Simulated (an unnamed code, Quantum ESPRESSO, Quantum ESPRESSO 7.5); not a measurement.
**1T-GeS2, 1 layer in a field-effect set-up**

Aim: where the induced charge goes and how the bands change when 1T-GeS2, 1 layer is doped by a gate.

Program: Quantum ESPRESSO 7.5. Level of theory: plane-wave DFT, PBE, PseudoDojo norm-conserving pseudopotentials (geometry by the unnamed code with PAW datasets; geometry under PBE). Results are calculated unless marked as measured.

### 1. Starting point

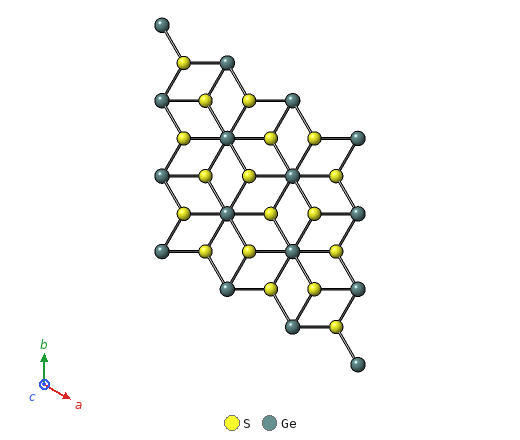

The starting structure, seen from above (sulfur yellow, germanium teal). 3×3×1 cells are drawn. Some periodic images of atoms are drawn too.

The cell holds 3 atoms: 2 S and 1 Ge. Its edges and angles: a = 3.450 Å, b = 3.450 Å, c = 23.789 Å, α = 90.0°, β = 90.0°, γ = 120.0°. It derives from GeS2. Vacuum lies along c.

This sheet is a model structure: its symmetry is held, and its stability is not tested here.

### 2. Relaxation with the unnamed code

The geometry comes first, from a plane-wave PAW code, so that the later runs on this slab share one structure.

Contents of input.yaml:

```yaml
crystal:
  lattice:
    - [3.45, 0.0, 0.0]
    - [-1.725, 2.9877876431, 0.0]
    - [0.0, 0.0, 23.788854382]
  atoms:
    - { symbol: S, position: [0.6666666667, 0.3333333333, 0.462401418] }
    - { symbol: Ge, position: [0.0, 0.0, 0.5] }
    - { symbol: S, position: [0.3333333333, 0.6666666667, 0.537598582] }
kpoints:
  mp_grid: { grid: [12, 12, 1] }
hamiltonian:
  xc: pbe
scf:
  occupations: { method: fermi_dirac, width: 0.05 }
  convergence: { dr2_threshold: 1.0e-08 }
efield:
  axis: 3
  dipole_correction: true
  ramp_position: 0.97
  ramp_width: 0.04
relax:
  f_tol: 0.01
  cell: { fix: [c, alpha, beta] }
output:
  write_potential: true
  write_density: true
  volumetric_format: npy
```

Launch:

```sh
$ dft run input.yaml --threads 4 --pin off --max-ram 8192MiB --backend cpu --events-out ev --progress --plain --runs-dir out
```

Numbers of over 12 decimals in the logs are rounded to 6 here.

Log:

```text
Warning: relax.cell: scf.convergence.dr2_threshold = 1e-8 eV is looser than the 3e-10 eV advised for a relaxation that steers and ends on the stress (1e-10 eV for each atom of the cell: 3). What an SCF threshold leaves in a stress goes as its square root, and in the free energy as the threshold itself, and one threshold admits the most on a small cell: [figures from the program's tests cut] Set scf.convergence.dr2_threshold to 3e-10 eV or tighter. The threshold is an SCF's pass mark: one that does not reach it within its budget of iterations ends unconverged, or closes short of it on a stop that the run arms, and scf.convergence.dr2_threshold's page says what that costs each kind of run
Engine: dft, x86_64-unknown-linux-gnu
Pseudopotentials: kind: paw
Pseudopotential: S, paw, valence charge 6, recommended cutoff 420 eV (normal), S.paw
Pseudopotential: Ge, paw, valence charge 14, recommended cutoff 420 eV (normal), Ge.paw
Functional definition: PBE
  parameter kappa = 0.804
  parameter beta = 0.066725
  exchange = pbe_x(kappa = kappa, mu = beta*pi^2/3)
  correlation = pbe_c(beta = beta)
Crystal: 3 atoms, lattice volume = 245.212 Å³
Basis set: ecut = 420 eV, 4735 PW (Γ), exchange–correlation on 48×48×320 points (8 copies of the dense FFT grid, shifted against one another)
Bands: 17, of which v1, the nominal top of the filled ones, is band 13 counted from 1 (12 counted from 0)
Symmetry: 6 space group operations
k-points: 19 of 144 (time reversal used)
Non-local potential: S, projectors of the file, l = 0: 2, l = 1: 2, l = 2: 2
Non-local potential: Ge, projectors of the file, l = 0: 2, l = 1: 2, l = 2: 3, l = 3: 1
PAW form: soft (Blöchl's): semilocal exchange-correlation on the pseudo side does not see the compensation charge
PAW one-centre angular grid: S, 110 points (default); XC on 64 Gauss nodes
PAW one-centre angular grid: Ge, 590 points (default); XC on 64 Gauss nodes
Initial density: superposition of atomic densities (neutral atoms: chi_scale 0, normalization atom), corrected by the library's trained network
Initial wavefunctions: pseudopotential atomic-orbital guess
Functional: x = pbe(κ = 0.804, μ = 0.219515), c = pbe(β = 0.066725)
SCF iter   1: F=—  HF=-6096.414962 eV  |F-HF|=—  |Δ(HF+E_count)|=         —  Δρ=2.54e-3  dr2=1.17e-2  ethr=1.77e-3  p=-0.000 e·Å  D=-6.45e-6 V/Å  ΔV_dip=0.00 eV  dr2_dipole=2.93e-11  V_vac-E_F(+/−)=5.06/5.06 eV  ⟨swp⟩=10.1  Hψ=2469  notcnv=0
efield: sawtooth ramp at fractional position 0.9700 (set: `efield.ramp_position`, or a place that a band, a saddle search or an elastic batch's reference lends), width 0.0400; the density the first Hamiltonian is built on has a dipole p = -0.000 e·Å; the dipole correction subtracts the counter field D = -6.45e-6 V/Å, which shifts the + side's vacuum level by +0.00 eV against the − side's; the planar-averaged density in the ramp window peaks in size at 8.4e-6 e/Å³
preconditioner: auto → none  [insulator: Δε(μ)=1.251 eV  Ē_g=11.551 eV  σ=0.050 eV  W_gap=1.00  n_scr=14 (ndim 8)  ℏωp=9.5 eV  f_vac=0.761  D(μ)=0.00/eV (n_scr^D=0)  ε∞_Penn≈1.7]
SCF iter   2: F=—  HF=-6096.409912 eV  |F-HF|=—  |Δ(HF+E_count)|=   5.05e-3  Δρ=9.27e-4  dr2=1.64e-3  ethr=4.51e-5  p=-0.000 e·Å  D=-3.17e-6 V/Å  ΔV_dip=0.00 eV  dr2_dipole=3.37e-10  V_vac-E_F(+/−)=5.06/5.06 eV  ⟨swp⟩=2.8  Hψ=826  notcnv=0
SCF iter   3: F=—  HF=-6096.410646 eV  |F-HF|=—  |Δ(HF+E_count)|=   7.33e-4  Δρ=3.69e-4  dr2=5.50e-4  ethr=6.29e-6  p=-0.000 e·Å  D=-1.84e-5 V/Å  ΔV_dip=0.00 eV  dr2_dipole=4.18e-9  V_vac-E_F(+/−)=5.14/5.14 eV  ⟨swp⟩=2.9  Hψ=599  notcnv=0
SCF iter   4: F=—  HF=-6096.410838 eV  |F-HF|=—  |Δ(HF+E_count)|=   1.92e-4  Δρ=9.81e-5  dr2=1.25e-5  ethr=2.12e-6  p=0.000 e·Å  D=1.28e-5 V/Å  ΔV_dip=-0.00 eV  dr2_dipole=1.03e-8  V_vac-E_F(+/−)=5.12/5.12 eV  ⟨swp⟩=2.4  Hψ=478  notcnv=0
SCF iter   5: F=—  HF=-6096.410918 eV  |F-HF|=—  |Δ(HF+E_count)|=   8.00e-5  Δρ=1.80e-5  dr2=2.60e-6  ethr=4.82e-8  p=-0.000 e·Å  D=-1.21e-4 V/Å  ΔV_dip=0.00 eV  dr2_dipole=3.72e-7  V_vac-E_F(+/−)=5.12/5.12 eV  ⟨swp⟩=2.5  Hψ=614  notcnv=0
SCF iter   6: F=—  HF=-6096.410890 eV  |F-HF|=—  |Δ(HF+E_count)|=   2.76e-5  Δρ=1.44e-5  dr2=3.50e-6  ethr=1.00e-8  p=0.000 e·Å  D=1.32e-4 V/Å  ΔV_dip=-0.00 eV  dr2_dipole=5.58e-7  V_vac-E_F(+/−)=5.12/5.12 eV  ⟨swp⟩=2.5  Hψ=599  notcnv=0
SCF iter   7: F=—  HF=-6096.410890 eV  |F-HF|=—  |Δ(HF+E_count)|=   4.81e-7  Δρ=6.20e-6  dr2=9.88e-8  ethr=1.00e-8  p=0.000 e·Å  D=9.95e-6 V/Å  ΔV_dip=-0.00 eV  dr2_dipole=6.52e-9  V_vac-E_F(+/−)=5.12/5.12 eV  ⟨swp⟩=2.9  Hψ=541  notcnv=0
SCF iter   8: F=—  HF=-6096.410890 eV  |F-HF|=—  |Δ(HF+E_count)|=   1.03e-8  Δρ=2.45e-6  dr2=1.38e-8  ethr=3.80e-10  p=0.000 e·Å  D=2.76e-8 V/Å  ΔV_dip=-0.00 eV  dr2_dipole=1.12e-9  V_vac-E_F(+/−)=5.12/5.12 eV  ⟨swp⟩=2.1  Hψ=562  notcnv=0
SCF iter   9: F=-6096.410890 eV  HF=-6096.410890 eV  |F-HF|=9.55e-11  |Δ(HF+E_count)|=   2.60e-9  Δρ=7.62e-7  dr2=7.69e-10  ethr=3.85e-11  p=-0.000 e·Å  D=-5.06e-6 V/Å  ΔV_dip=0.00 eV  dr2_dipole=1.77e-11  V_vac-E_F(+/−)=5.12/5.12 eV  ⟨swp⟩=10.0  Hψ=2223  notcnv=0
SCF 1 converged in 9 iterations: F = -6096.410890 eV  dr2 = 7.69e-10
  greatest PAW one-centre occupation: 0.999 electrons in one spin orbital (limit 2), on the Ge atom at site 1 (counted from 0), in its partial waves of l = 2
relax step   1: F+E_penalty+E_count = -6096.41088989 eV  Δ(F+E_penalty+E_count) = +0.000e0 eV  max|allowed force component| = 6.326e0 eV/Å  Δτ_max = 0.0000 Å  P = +9.384 GPa  Ω = 245.212 Å³  fix = [c, alpha, beta]  reactions: c +7.394 GPa  (9 SCF iters, accepted)
Crystal: 3 atoms, lattice volume = 251.472 Å³
Basis set: ecut = 420 eV, 4861 PW (Γ), exchange–correlation on 48×48×320 points (8 copies of the dense FFT grid, shifted against one another)
Initial density: handed on by an earlier stage of this run
Initial wavefunctions: those handed on with the density
iter 1 solved again at ethr=7.53e-4 eV; its pass at ethr=3.10e-3 eV (dr2=1.96e-1 eV) is discarded
SCF iter   1: F=—  HF=-6098.654250 eV  |F-HF|=—  |Δ(HF+E_count)|=         —  Δρ=6.99e-3  dr2=1.95e-1  ethr=7.53e-4  p=-0.000 e·Å  D=-4.91e-6 V/Å  ΔV_dip=0.00 eV  dr2_dipole=3.73e-15  V_vac-E_F(+/−)=5.42/5.42 eV  ⟨swp⟩=1.7  Hψ=2452  notcnv=0
[...]
SCF iter   9: F=-6099.565028 eV  HF=-6099.565028 eV  |F-HF|=1.84e-10  |Δ(HF+E_count)|=  3.37e-11  Δρ=4.92e-7  dr2=3.92e-10  ethr=3.85e-11  p=-0.000 e·Å  D=-6.97e-6 V/Å  ΔV_dip=0.00 eV  dr2_dipole=3.05e-14  V_vac-E_F(+/−)=6.21/6.21 eV  ⟨swp⟩=9.5  Hψ=2212  notcnv=0
SCF 3 converged in 9 iterations: F = -6099.565028 eV  dr2 = 3.92e-10
relax step   3: F+E_penalty+E_count = -6099.56502787 eV  Δ(F+E_penalty+E_count) = -9.556e-1 eV  max|allowed force component| = 1.331e0 eV/Å  Δτ_max = 0.1945 Å  P = +1.084 GPa  Ω = 249.461 Å³  energy of the carried Pulay correction = -1.884e-4 eV  fix = [c, alpha, beta]  reactions: c +2.196 GPa  (9 SCF iters, accepted)
[...]
relax step   4: F+E_penalty+E_count = -6099.66742404 eV  Δ(F+E_penalty+E_count) = -1.024e-1 eV  max|allowed force component| = 5.205e-1 eV/Å  Δτ_max = 0.1668 Å  P = +0.063 GPa  Ω = 236.220 Å³  energy of the carried Pulay correction = +4.096e-4 eV  fix = [c, alpha, beta]  reactions: c -1.021 GPa  (9 SCF iters, accepted)
[...]
relax step   5: F+E_penalty+E_count = -6099.70851468 eV  Δ(F+E_penalty+E_count) = -4.109e-2 eV  max|allowed force component| = 9.906e-2 eV/Å  Δτ_max = 0.0595 Å  P = +0.172 GPa  Ω = 243.369 Å³  energy of the carried Pulay correction = +8.273e-5 eV  fix = [c, alpha, beta]  reactions: c +0.184 GPa  (9 SCF iters, accepted)
[...]
relax step   6: F+E_penalty+E_count = -6099.70950631 eV  Δ(F+E_penalty+E_count) = -9.916e-4 eV  max|allowed force component| = 1.824e-2 eV/Å  Δτ_max = 0.0063 Å  P = -0.047 GPa  Ω = 245.011 Å³  energy of the carried Pulay correction = +8.994e-6 eV  fix = [c, alpha, beta]  reactions: c -0.031 GPa  (7 SCF iters, accepted)
[...]
relax step   7: F+E_penalty+E_count = -6099.70962078 eV  Δ(F+E_penalty+E_count) = -1.145e-4 eV  max|allowed force component| = 3.044e-4 eV/Å  Δτ_max = 0.0007 Å  P = -0.000 GPa  Ω = 244.549 Å³  energy of the carried Pulay correction = +2.971e-5 eV  fix = [c, alpha, beta]  reactions: c +0.003 GPa  (7 SCF iters, accepted)
Initial wavefunctions: pseudopotential atomic-orbital guess (no wavefunctions were taken with the density)
iter 1 solved again at ethr=1.76e-6 eV; its pass at ethr=3.10e-3 eV (dr2=4.58e-4 eV) is discarded
SCF iter   1: F=—  HF=-6099.709720 eV  |F-HF|=—  |Δ(HF+E_count)|=         —  Δρ=3.51e-6  dr2=1.80e-8  ethr=1.76e-6  p=-0.000 e·Å  D=-9.33e-6 V/Å  ΔV_dip=0.00 eV  dr2_dipole=6.14e-10  V_vac-E_F(+/−)=6.07/6.07 eV  ⟨swp⟩=3.0  Hψ=3055  notcnv=0
efield: sawtooth ramp at fractional position 0.9700 (set: `efield.ramp_position`, or a place that a band, a saddle search or an elastic batch's reference lends), width 0.0400; the density the first Hamiltonian is built on has a dipole p = -0.000 e·Å; the dipole correction subtracts the counter field D = -9.33e-6 V/Å, which shifts the + side's vacuum level by +0.00 eV against the − side's; the planar-averaged density in the ramp window peaks in size at 8.8e-6 e/Å³
eigensolver tolerance schedule: the retry pair's looser diagonalisation over-reported the residual by 25498.53 of it (diagonalisation noise at an unbounded share of the residual, at the tolerance the schedule requests for it); recorded, not acted on — ethr = c·dr2/N_el stays at c = 1.0e-1
preconditioner: auto → none  [insulator: Δε(μ)=0.742 eV  Ē_g=10.172 eV  σ=0.050 eV  W_gap=1.00  n_scr=14 (ndim 8)  ℏωp=9.5 eV  f_vac=0.726  D(μ)=0.00/eV (n_scr^D=0)  ε∞_Penn≈1.9]
SCF iter   2: F=—  HF=-6099.709600 eV  |F-HF|=—  |Δ(HF+E_count)|=   1.20e-4  Δρ=3.04e-6  dr2=4.67e-8  ethr=6.91e-11  p=0.000 e·Å  D=5.74e-6 V/Å  ΔV_dip=-0.00 eV  dr2_dipole=7.86e-9  V_vac-E_F(+/−)=6.07/6.07 eV  ⟨swp⟩=4.1  Hψ=1064  notcnv=0
SCF iter   3: F=—  HF=-6099.709600 eV  |F-HF|=—  |Δ(HF+E_count)|=   1.16e-8  Δρ=1.98e-6  dr2=2.86e-8  ethr=6.91e-11  p=-0.000 e·Å  D=-1.57e-5 V/Å  ΔV_dip=0.00 eV  dr2_dipole=5.36e-9  V_vac-E_F(+/−)=6.07/6.07 eV  ⟨swp⟩=2.0  Hψ=569  notcnv=0
SCF iter   4: F=-6099.709600 eV  HF=-6099.709600 eV  |F-HF|=6.81e-9  |Δ(HF+E_count)|=   5.34e-9  Δρ=1.33e-6  dr2=2.27e-9  ethr=3.85e-11  p=-0.000 e·Å  D=-4.68e-6 V/Å  ΔV_dip=0.00 eV  dr2_dipole=8.35e-11  V_vac-E_F(+/−)=6.07/6.07 eV  ⟨swp⟩=9.0  Hψ=2374  notcnv=0
SCF 8 converged in 4 iterations: F = -6099.709600 eV  dr2 = 2.27e-9
relax step   8: F+E_penalty+E_count = -6099.70959970 eV  Δ(F+E_penalty+E_count) = +2.108e-5 eV  max|allowed force component| = 2.946e-4 eV/Å  Δτ_max = 0.0000 Å  P = -0.003 GPa  Ω = 244.549 Å³  fix = [c, alpha, beta]  reactions: c +0.001 GPa  stress off target by 4.16e-3 GPa on what of the cell is left free  SCF on the basis re-selected at this cell (its energy is not comparable with the rows above)  (4 SCF iters)
basis re-selected at this cell: Δ(F+E_penalty+E_count) = +2.108e-5 eV, ΔP = -0.003 GPa vs the last step (what re-selecting the basis moved, of the pressure what is left beyond the Pulay correction that the steps carried, after the strain that the cell walked since its last selection, with what the two solves' SCF thresholds leave and, on support functions, any second-order correction that the steps lacked; it is no m [...]
SCF converged after 4 iterations
Free energy (F): -6099.709600 eV
Harris-Foulkes:  -6099.709600 eV  (|F-HF|=6.81e-9)
Internal energy: -6099.709559 eV  (E = F + TS)
E sigma→0 (E₀):  -6099.709579 eV
Entropy (-TS):   -0.000041 eV (-0.014 meV/atom)
Fermi energy:    -2.941861 eV
Dipole field:    D = -0.000016 V/Å  (p = -0.000021 e·Å, saw-weighted, corrected)
Work function:   Φ+ = 6.0726 eV   Φ− = 6.0723 eV
Levels:          The Fermi level and band energies are counted from a zero that moves with the ramp; work functions are not
--- Per-component energies (eV) ---
  E_band       = -415.667824
  E_kinetic    = 323.759809
  E_local      = -19386.016418  (includes V_loc(G=0)·N_el)
  E_nonlocal   = 478.325674
  E_hartree    = 9366.821833
  E_xc         = -268.480187
  E_vxc        = -237.914480  (∫ρ·V_xc dr)
  E_paw        = -3223.296566  (= ΣΔE_a)
  E_vpaw       = -327.463986  (= ΣTr[D̂ρ^β])
  E_aug_tail   = 0.000329  (compensation charges beyond the density's cutoff)
  E_efield     = 0.000000  (sawtooth field / dipole correction)
  E_vefield    = 0.000098  (∫n·V_field dr)
  E_ewald      = 6609.175967
  E_smearing   = -0.000041  (= −TS)
  E_closure    = -0.000000  (closes the sum)
  Σ components = -6099.709600   (vs F -6099.709600, Δ=0.00e0)
--- Forces (eV/Å), atoms counted from 1 ---
  atom   1  S      0.00000000    -0.00000000    -0.00026036
  atom   2  Ge     0.00000000     0.00000000    -0.00003218
  atom   3  S      0.00000000     0.00000000     0.00029569
  max |Σ_I F_I| component: 3.14e-6 eV/Å
--- Stress (GPa, compression-positive) ---
       -0.004160       0.000000       0.000000
        0.000000      -0.004160       0.000000
        0.000000       0.000000       0.000594
  P = ⅓ Tr σ = -0.0026 GPa (-0.026 kbar)
--- Band table (eV; the first three rows and the last of 19) ---
  k-point 0: bands = [... 9 lower, -3.8788, -3.8788, -3.5290, -3.5290, -1.1146, 0.6737, 1.5413, 1.5413]
  k-point 1: bands = [... 9 lower, -4.4423, -4.2300, -3.8636, -3.3776, -0.7407, 1.0626, 1.5790, 1.7342]
  k-point 2: bands = [... 9 lower, -4.7782, -4.7183, -4.3402, -3.3404, -0.6962, 1.3602, 2.2030, 2.4199]
  k-point 18: bands = [... 9 lower, -7.6282, -7.2551, -4.2609, -4.2609, -1.2181, 2.7868, 2.7868, 3.9098]
--- Relaxed structure (7 steps of the walk, 7 accepted, 1 SCFs on fresh bases) ---
  F+E_penalty+E_count = -6099.70959970 eV   max|allowed force component| = 2.946e-4 eV/Å   (the final SCF, on the basis selected at the relaxed cell)
  cell:  # Å, volume = 244.5489 Å³
    - [3.445330, -1.7282623391662777e-19, 0]
    - [-1.722665, 2.983743, 0]
    - [0, 0, 23.788854382]
  atoms:
    - { symbol: S, position: [0.666667, 0.333333, 0.441298] }
    - { symbol: Ge, position: [0, 0, 0.500000] }
    - { symbol: S, position: [0.333333, 0.666667, 0.558702] }
```

It took 8.1 s on 4 threads of Intel Xeon 6975P-C (Granite Rapids), shared host; peak memory 0.55 GiB.

Step by step:

| step | energy less that of the first step (eV) | largest force component (eV/Å) | pressure (GPa) | volume (Å³) |
| --- | --- | --- | --- | --- |
| 1 | 0.0000 | 6.3259 | 9.38 | 245.21 |
| 2 | -2.1986 | 3.6371 | 4.08 | 251.47 |
| 3 | -3.1541 | 1.3307 | 1.08 | 249.46 |
| 4 | -3.2565 | 0.5205 | 0.06 | 236.22 |
| 5 | -3.2976 | 0.0991 | 0.17 | 243.37 |
| 6 | -3.2986 | 0.0182 | -0.05 | 245.01 |
| 7 | -3.2987 | 0.0003 | 0.00 | 244.55 |
| 8* | -3.2987 | 0.0003 | 0.00 | 244.55 |

Relaxation steps marked * repeat the geometry before them on a plane-wave basis chosen anew for their cell, so energy and pressure can jump there.

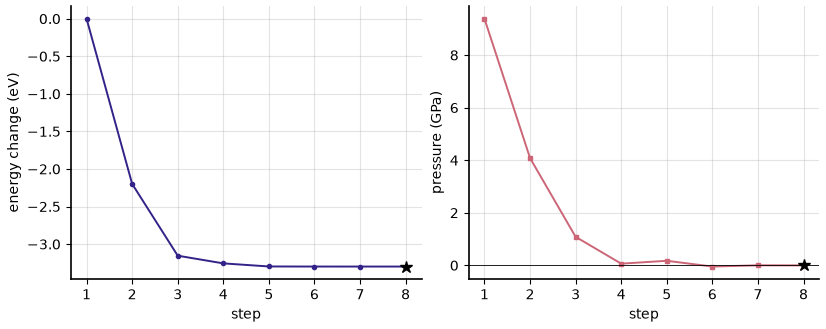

Energy and pressure along the relaxation. Stars mark steps on a basis chosen anew.

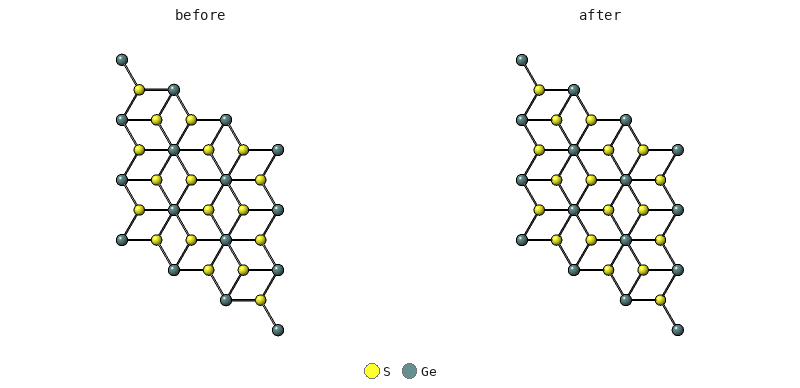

The structure before and after the relaxation, drawn at the same scale.

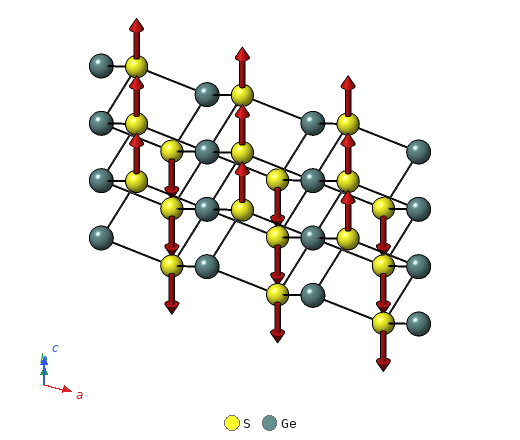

Displacements in the relaxation, exaggerated, measured against the changing cell; the longest in the cell stands for 0.50 Å. 3×3×1 cells are drawn. Some periodic images of atoms are drawn too.

```
cell as run  before  after  change
      a (Å)   3.450  3.445  -0.1 %
      b (Å)   3.450  3.445  -0.1 %
```

The atoms that moved most (Å, along periodic axes as changes of fractional coordinates times the final cell, across vacuum about the mean position):

| atom | dx | dy | dz | length |
| --- | --- | --- | --- | --- |
| S1 | 0.000 | 0.000 | -0.502 | 0.502 |
| S3 | 0.000 | 0.000 | 0.502 | 0.502 |

Final coordinates:

```xyz
3
Lattice="3.4453 0.0000 0.0000 -1.7227 2.9837 0.0000 0.0000 0.0000 23.7889" Properties=species:S:1:pos:R:3
S     1.7227    0.9946   10.4980
Ge    0.0000    0.0000   11.8944
S     0.0000    1.9892   13.2909
```

Read from the output:

| Item | Value |
| --- | --- |
| free energy | -6099.7096 eV |
| Fermi energy | -2.942 eV |
| gap by band count | 0.7417 eV |
| symmetry operations | 6 |
| dipole along the normal | -2.14e-5 e·Å |
| vacuum level at the upper face over a Fermi level inside the gap | 6.073 eV |
| vacuum level at the lower face over a Fermi level inside the gap | 6.072 eV |

[end of part 1 of 7]

[Logs are printed without paths, hosts, clocks, repeated set-up lines and the standing remarks that a program may print on its own settings, such as how far it seeks lower states.]

[Hosts, paths, dates, database ids (printed as entryN), source tags and the programs' standing remarks are cut or masked in the printed files.]

[Maps of the electrostatic potential energy from the unnamed code leave out the sawtooth potential of an applied field or a dipole correction, so their vacuum need not be flat; planar profiles and work functions include it.]
